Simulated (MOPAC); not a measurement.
# C3H8N (SMILES [CH2]N(C)C) at AM1

Aim: the adiabatic ionisation energy of C3H8N at AM1, from 2 runs. 

The calculation is run with MOPAC 23.2.5.

18 further runs of the same task are left out: 18 set aside as unsound or not needed.

### 1 The system as given

C3H8N: 12 atoms, total charge 0, spin state doublet. As SMILES, `[CH2]N(C)C`. All atoms were displaced at random from a relaxed shape. The run starts from this shape.

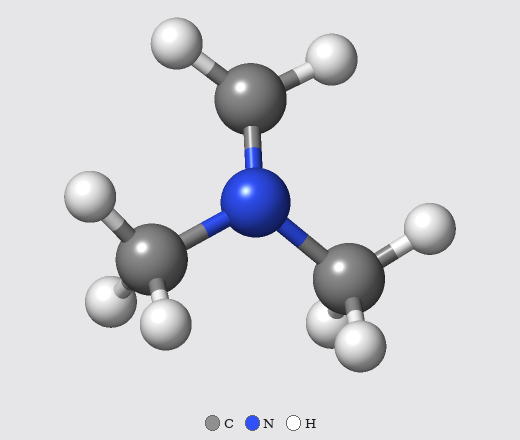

The structure, seen from a chosen angle (carbon grey, nitrogen blue, hydrogen white).

### 2 A geometry optimisation at AM1

run.mop

```
DISP PRECISE GNORM=0.05 BONDS CYCLES=300 AM1 AUX(PRECISION=6) THREADS=1
C3H8N, AM1
[CH2]N(C)C
C     -0.251610 +1     1.437911 +1    -0.291706 +1
N      0.231838 +1     0.187515 +1    -0.044396 +1
C      0.218750 +1    -0.305658 +1     1.276933 +1
C     -0.046761 +1    -0.812503 +1    -1.058774 +1
H     -0.120781 +1     2.181641 +1     0.499645 +1
H     -0.298662 +1     1.771875 +1    -1.326584 +1
H     -0.796669 +1    -0.620331 +1     1.601907 +1
H      0.551671 +1     0.481039 +1     1.956575 +1
H      0.877831 +1    -1.145471 +1     1.385721 +1
H     -1.075841 +1    -1.181141 +1    -1.010923 +1
H      0.140783 +1    -0.381387 +1    -2.058398 +1
H      0.648402 +1    -1.680420 +1    -0.906924 +1
```

Command:

```console
$ mopac run.mop
```

run.out:

```text
MOPAC v23.2.5
AM1 CALCULATION RESULTS
[...]
 *  GNORM      - EXIT WHEN GRADIENT NORM DROPS BELOW 0.050
[...]
           Empirical Formula: C3 H8 N  =    12 atoms
      MOLECULAR POINT GROUP   :   Cs
[...]
 CYCLE:     1 TIME:   0.008 TIME LEFT:  2.00D  GRAD.:    87.709 HEAT:  25.59080
[...]
 CYCLE:    44 TIME:   0.000 TIME LEFT:  2.00D  GRAD.:     0.029 HEAT:  21.57939
[...]
     SCF FIELD WAS ACHIEVED
[...]
                              SUM =         21.57939 KCAL/MOL = FINAL HEAT OF FORMATION
          TOTAL ENERGY            =       -700.29724 EV
          ELECTRONIC ENERGY       =      -2445.99370 EV
          CORE-CORE REPULSION     =       1745.69645 EV
          COSMO AREA              =        109.28 SQUARE ANGSTROMS
          COSMO VOLUME            =         95.08 CUBIC ANGSTROMS
          GRADIENT NORM           =          0.02935          =       0.00847 PER ATOM
          IONIZATION POTENTIAL    =          7.601088 EV
          ALPHA SOMO LUMO (EV)    =         -7.601  2.776
          BETA  SOMO LUMO (EV)    =         -9.803  2.021
          NO. OF ALPHA ELECTRONS  =         13
          NO. OF BETA  ELECTRONS  =         12
          MOLECULAR WEIGHT        =         58.1029         POINT GROUP:  Cs
[...]
                             CARTESIAN COORDINATES
   1    C       -0.169042388     1.463671850    -0.300868005
   2    N        0.226596814     0.178239924    -0.060865332
   3    C        0.202766941    -0.302232890     1.297751370
   4    C       -0.046185568    -0.819752597    -1.064290516
   5    H       -0.193852431     2.181814114     0.521661966
   6    H       -0.389023210     1.777137591    -1.323735554
   7    H       -0.819948094    -0.654676525     1.604004532
   8    H        0.524928690     0.515097218     1.994101060
   9    H        0.917860390    -1.162069664     1.391704390
  10    H       -1.093236039    -1.221855754    -0.987256082
  11    H        0.095371706    -0.378822743    -2.085199725
  12    H        0.672329733    -1.671969165    -0.934061531
[...]
              NET ATOMIC CHARGES AND DIPOLE CONTRIBUTIONS
  ATOM NO.   TYPE          CHARGE      No. of ELECS.   s-Pop       p-Pop
    1          C          -0.305270        4.3053     1.27028     3.03499
    2          N          -0.205891        5.2059     1.48899     3.71690
    3          C          -0.096569        4.0966     1.23002     2.86655
    4          C          -0.096573        4.0966     1.23001     2.86656
    5          H           0.129002        0.8710     0.87100
    6          H           0.128985        0.8710     0.87101
    7          H           0.055583        0.9444     0.94442
    8          H           0.088308        0.9117     0.91169
    9          H           0.079266        0.9207     0.92073
   10          H           0.055569        0.9444     0.94443
   11          H           0.088306        0.9117     0.91169
   12          H           0.079285        0.9207     0.92071
 DIPOLE           X         Y         Z       TOTAL
 POINT-CHG.    -0.052    -0.871     0.196     0.895
 HYBRID        -0.445    -0.086     0.066     0.458
 SUM           -0.497    -0.958     0.262     1.110
[...]
                    (S**2)  =    0.761576
[...]
 * JOB ENDED NORMALLY *
[...]
```

Run time: 0.22 s. Hardware: 1 thread of Arm Neoverse N1, shared host.

Steps, from the record of the run:

| step | energy from the first frame kept (eV) | largest force (eV/Å) |
| --- | --- | --- |
| 0 | 0.0000 | 1.9218 |
| 2 | -0.1098 | 1.3843 |
| 4 | -0.1454 | 0.6302 |
| 6 | -0.1572 | 0.5846 |
| 8 | -0.1694 | 0.2485 |
| 10 | -0.1713 | 0.2355 |
| 12 | -0.1723 | 0.0836 |
| 14 | -0.1727 | 0.0660 |
| 16 | -0.1733 | 0.0487 |
| 18 | -0.1738 | 0.0223 |
| 20 | -0.1738 | 0.0063 |
| 22 | -0.1739 | 0.0028 |
| 24 | -0.1739 | 0.0037 |
| 26 | -0.1739 | 0.0037 |
| 28 | -0.1739 | 0.0044 |
| 30 | -0.1739 | 0.0119 |
| 32 | -0.1739 | 0.0061 |
| 34 | -0.1739 | 0.0018 |
| 36 | -0.1739 | 0.0017 |
| 38 | -0.1739 | 0.0044 |
| 40 | -0.1739 | 0.0041 |
| 42 | -0.1740 | 0.0019 |
| 43 | -0.1740 | 0.0006 |

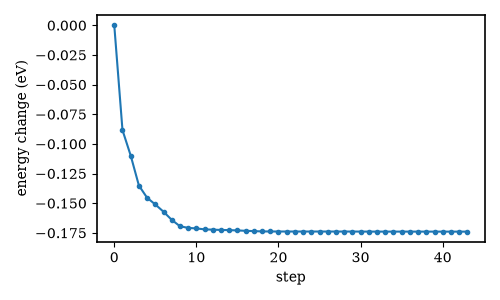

Energy along the run.

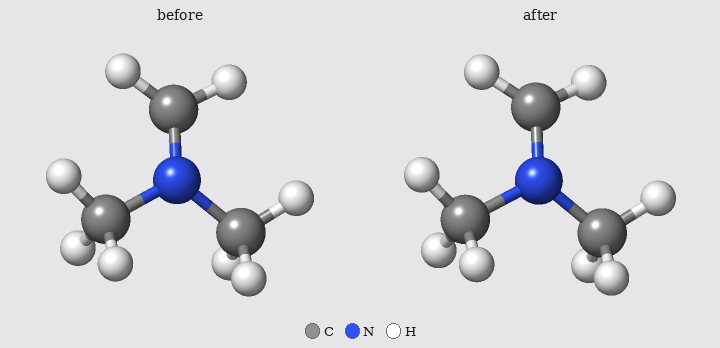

Before and after, at one scale.

After the run. Bond lengths: C1–N2 1.366 Å, N2–C3 1.441 Å, N2–C4 1.441 Å, C1–H5 1.092 Å, C1–H6 1.092 Å, C3–H7 1.124 Å, C3–H8 1.121 Å, C3–H9 1.122 Å, C4–H10 1.124 Å, C4–H11 1.121 Å, C4–H12 1.122 Å. Some angles: C1–N2–C3 118.3°, C1–N2–C4 118.3°, C3–N2–C4 115.0°, N2–C1–H5 119.5°, N2–C1–H6 119.5°, N2–C3–H7 112.1°, N2–C3–H8 109.7°, N2–C3–H9 108.9°, N2–C4–H10 112.1°, N2–C4–H11 109.7°.

### 3 The singlet cation: a geometry optimisation at AM1

job.mop

```
AM1 DISP GNORM=0.05 CYCLES=300 CHARGE=1 AUX(PRECISION=9) THREADS=1
optimise of C3H8N

C     -0.169042 +1     1.463672 +1    -0.300868 +1
N      0.226597 +1     0.178240 +1    -0.060865 +1
C      0.202767 +1    -0.302233 +1     1.297751 +1
C     -0.046186 +1    -0.819753 +1    -1.064291 +1
H     -0.193852 +1     2.181814 +1     0.521662 +1
H     -0.389023 +1     1.777138 +1    -1.323736 +1
H     -0.819948 +1    -0.654677 +1     1.604005 +1
H      0.524929 +1     0.515097 +1     1.994101 +1
H      0.917860 +1    -1.162070 +1     1.391704 +1
H     -1.093236 +1    -1.221856 +1    -0.987256 +1
H      0.095372 +1    -0.378823 +1    -2.085200 +1
H      0.672330 +1    -1.671969 +1    -0.934062 +1
```

Command:

```console
$ mopac job.mop
```

job.out:

```text
MOPAC v23.2.5
AM1 CALCULATION RESULTS
[...]
 *  GNORM      - EXIT WHEN GRADIENT NORM DROPS BELOW 0.050
[...]
           Empirical Formula: C3 H8 N  =    12 atoms
      MOLECULAR POINT GROUP   :   Cs
[...]
 CYCLE:     1 TIME:   0.000 TIME LEFT:  2.00D  GRAD.:   160.901 HEAT:  184.5426
[...]
 CYCLE:    44 TIME:   0.000 TIME LEFT:  2.00D  GRAD.:     0.045 HEAT:  174.6218
[...]
     SCF FIELD WAS ACHIEVED
[...]
                              SUM =        174.62178 KCAL/MOL = FINAL HEAT OF FORMATION
          TOTAL ENERGY            =       -693.66070 EV
          ELECTRONIC ENERGY       =      -2437.88259 EV
          CORE-CORE REPULSION     =       1744.22189 EV
          COSMO AREA              =        109.60 SQUARE ANGSTROMS
          COSMO VOLUME            =         95.00 CUBIC ANGSTROMS
          GRADIENT NORM           =          0.04550          =       0.01313 PER ATOM
          IONIZATION POTENTIAL    =         17.125618 EV
          HOMO LUMO ENERGIES (EV) =        -17.126 -5.839
          NO. OF FILLED LEVELS    =         12
          MOLECULAR WEIGHT        =         58.1029         POINT GROUP:  C2v
[...]
                             CARTESIAN COORDINATES
   1    C       -0.026424928     1.464300543    -0.315867202
   2    N        0.018658256     0.194763121    -0.042619745
   3    C        0.170296381    -0.309027240     1.317971302
   4    C       -0.079217784    -0.832773722    -1.073383769
   5    H        0.050749535     2.227835978     0.489085451
   6    H       -0.143463855     1.822365553    -1.362249308
   7    H       -0.723937368    -0.942882777     1.572829357
   8    H        0.250421946     0.537544461     2.051779386
   9    H        1.100333501    -0.940292640     1.370885943
  10    H       -0.968055706    -1.486525519    -0.852285708
  11    H       -0.198501842    -0.370178596    -2.089882115
  12    H        0.855845586    -1.458575225    -1.053595390
[...]
              NET ATOMIC CHARGES AND DIPOLE CONTRIBUTIONS
  ATOM NO.   TYPE          CHARGE      No. of ELECS.   s-Pop       p-Pop
    1          C           0.050511        3.9495     1.30159     2.64789
    2          N          -0.038556        5.0386     1.46820     3.57035
    3          C          -0.159002        4.1590     1.25288     2.90612
    4          C          -0.159025        4.1590     1.25285     2.90617
    5          H           0.204132        0.7959     0.79587
    6          H           0.204107        0.7959     0.79589
    7          H           0.153485        0.8465     0.84651
    8          H           0.141893        0.8581     0.85811
    9          H           0.153531        0.8465     0.84647
   10          H           0.153504        0.8465     0.84650
   11          H           0.141902        0.8581     0.85810
   12          H           0.153517        0.8465     0.84648
 DIPOLE           X         Y         Z       TOTAL
 POINT-CHG.    -0.044     1.221    -0.263     1.250
 HYBRID        -0.004     0.107    -0.023     0.110
 SUM           -0.048     1.329    -0.286     1.360
[...]
 * JOB ENDED NORMALLY *
[...]
```

Wall time 0.14 s (1 thread of Arm Neoverse N1, shared host).

The path in brief:

| step | energy from the first frame kept (eV) | largest force (eV/Å) |
| --- | --- | --- |
| 0 | 0.0000 | 5.1366 |
| 2 | -0.2796 | 1.3647 |
| 4 | -0.3097 | 1.4438 |
| 6 | -0.3469 | 0.6880 |
| 8 | -0.3727 | 0.5894 |
| 10 | -0.4034 | 0.3531 |
| 12 | -0.4104 | 0.2728 |
| 14 | -0.4127 | 0.1012 |
| 16 | -0.4133 | 0.0369 |
| 18 | -0.4136 | 0.0298 |
| 20 | -0.4141 | 0.0421 |
| 22 | -0.4159 | 0.0877 |
| 24 | -0.4199 | 0.0987 |
| 26 | -0.4241 | 0.1404 |
| 28 | -0.4283 | 0.0493 |
| 30 | -0.4294 | 0.0354 |
| 32 | -0.4297 | 0.0323 |
| 34 | -0.4301 | 0.0176 |
| 36 | -0.4302 | 0.0081 |
| 38 | -0.4302 | 0.0079 |
| 40 | -0.4302 | 0.0061 |
| 42 | -0.4302 | 0.0027 |
| 43 | -0.4302 | 0.0010 |

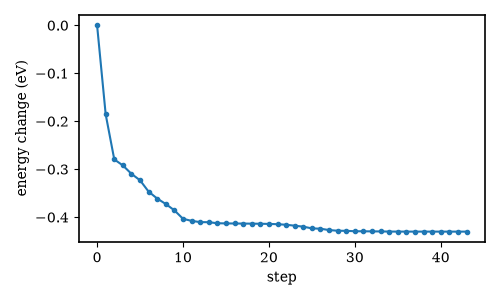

Energy along the run.

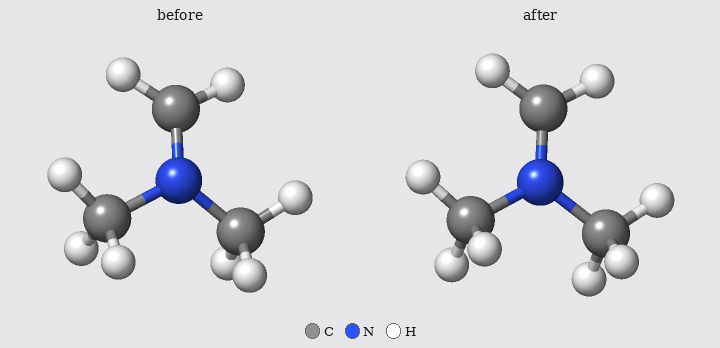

Before and after, at one scale.

After the run. Bond lengths: C1–N2 1.299 Å, N2–C3 1.459 Å, N2–C4 1.459 Å, C1–H5 1.112 Å, C1–H6 1.112 Å, C3–H7 1.125 Å, C3–H8 1.123 Å, C3–H9 1.125 Å, C4–H10 1.125 Å, C4–H11 1.123 Å, C4–H12 1.125 Å. Some angles: C1–N2–C3 122.5°, C1–N2–C4 122.5°, C3–N2–C4 115.0°, N2–C1–H5 121.1°, N2–C1–H6 121.1°, N2–C3–H7 108.9°, N2–C3–H8 110.9°, N2–C3–H9 108.9°, N2–C4–H10 108.9°, N2–C4–H11 110.9°.

### 4 What came out

At AM1:

| quantity | value |
| --- | --- |
| run 1, AM1: total energy at the end | -25.73545 Eh |
| run 1, AM1: dipole moment | 1.11 D |
| run 1, AM1: HOMO energy (over α and β) | -7.60 eV |
| run 1, AM1: LUMO energy (over α and β) | 2.02 eV |
| run 1, AM1: heat of formation | 21.6 kcal/mol |
| run 1, AM1: ⟨S²⟩ | 0.762 |
| singlet cation: total energy at the end | -25.49156 Eh |
| singlet cation: HOMO energy | -17.13 eV |
| singlet cation: LUMO energy | -5.84 eV |
| singlet cation: HOMO–LUMO gap | 11.29 eV |
| singlet cation: heat of formation | 174.6 kcal/mol |
| adiabatic ionisation energy (to the singlet cation, no zero-point term) | 6.637 eV |

**Reading.** The adiabatic ionisation energy (to the singlet cation, no zero-point term) is 6.64 eV (153 kcal/mol). The optimisation (run 1, AM1) took 43 steps and changed the energy by -0.174 eV. The optimisation (singlet cation) took 43 steps and changed the energy by -0.430 eV.
